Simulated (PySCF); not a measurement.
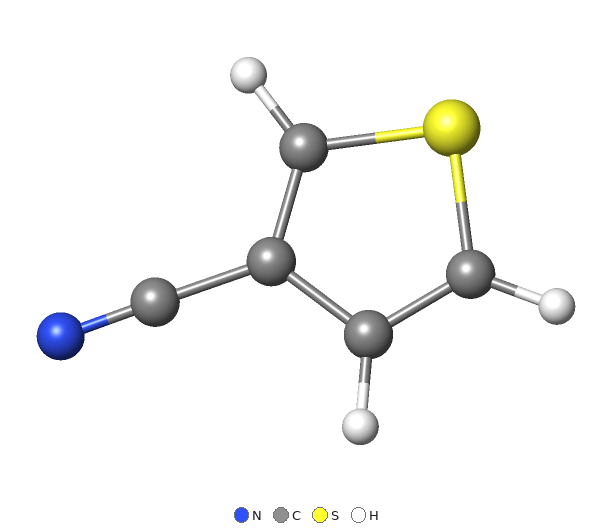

Source: calculation with PySCF.

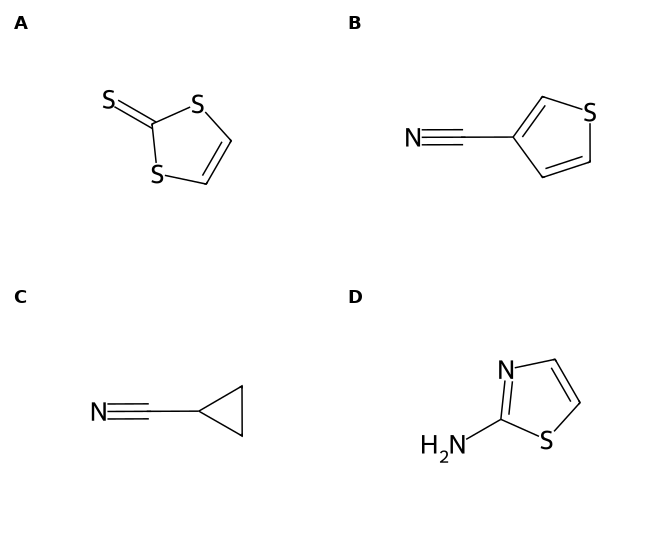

Question: Which structural formula matches the 3D model?

Answer: B, `N#Cc1ccsc1`.

Cost: 4 timed runs behind this (inputs of 8 to 10 atoms) took 8.5 to 19 s of wall time each, on one thread (processor not recorded).
